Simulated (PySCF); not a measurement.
C2H6O2Tl (charge +1)

The calculation's input:

```
mol = gto.M(atom='''
Tl     0.00000     0.26757    -0.04344
O      2.01365     0.43168     0.22787
C      2.98163    -0.07215    -0.69248
H      2.91074     0.39017    -1.68947
H      3.93987     0.23946    -0.23659
H      2.97186    -1.17097    -0.76291
O     -2.01365     0.43168     0.22787
C     -2.98163    -0.07215    -0.69248
H     -2.91074     0.39017    -1.68947
H     -2.97186    -1.17097    -0.76291
H     -3.93987     0.23946    -0.23659''',
    basis={'Tl': 'def2-SVP', 'O': 'def2-SVP', 'C': 'def2-SVP', 'H': 'def2-SVP'},
    ecp={'Tl': 'def2-SVP'},
    charge=1, spin=0)
mf = dft.RKS(mol, xc='B3LYP')
mf.grids.atom_grid = (75, 302)  # f atoms: at least (60, 302), unpruned
mf = mf.density_fit()  # Tl def2-universal-JKFIT, O def2-universal-JKFIT, C def2-universal-JKFIT, H def2-universal-JKFIT
mf.conv_tol = 1e-09; mf.max_cycle = 55
mf.kernel(dm0)
```

Launched as:

```sh
OMP_NUM_THREADS=2 python run.py
```

Core potentials replace the inner electrons of Tl.

Theory: RKS B3LYP, Tl def2-SVP with ECP60, O def2-SVP, C def2-SVP, H def2-SVP; non-relativistic Hamiltonian with scalar-relativistic core potentials where named; density fitting in PySCF 2.14.0.

Predict the electron density and electron localisation function between the atoms.

C–O (1.43 Å): ρ is about 1.9 e/Å³ halfway, with its minimum of 1.6 e/Å³ about 0.5 Å from C; the ELF peaks at about 0.90 between the atoms, as expected for a polar covalent bond.
Tl–O (2.04 Å): the density is about 0.81 e/Å³ at the midpoint, with its minimum of 0.73 e/Å³ about 1.1 Å from Tl; the ELF peaks at about 0.75 in the valence shell of O, 0.6 Å from its nucleus, and drops to about 0.20 between the two atoms.
C–H (1.11 Å): the density is about 1.9 e/Å³ at the midpoint; the ELF climbs to about 1 towards the hydrogen, as it does in any bond to H; an ordinary covalent bond to hydrogen.

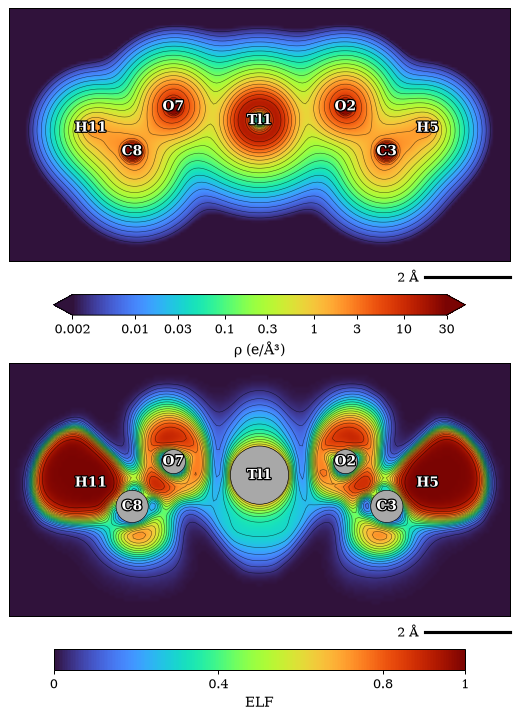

Computed electron density and electron localisation function on the plane of atoms Tl1, O2 and C3, in this order. Grey discs cover the atomic cores in the ELF map. 

The PySCF run behind this (11 atoms in its input) took 24 s on 2 threads of Intel Xeon Platinum 8488C (Sapphire Rapids). The host was shared with other jobs.
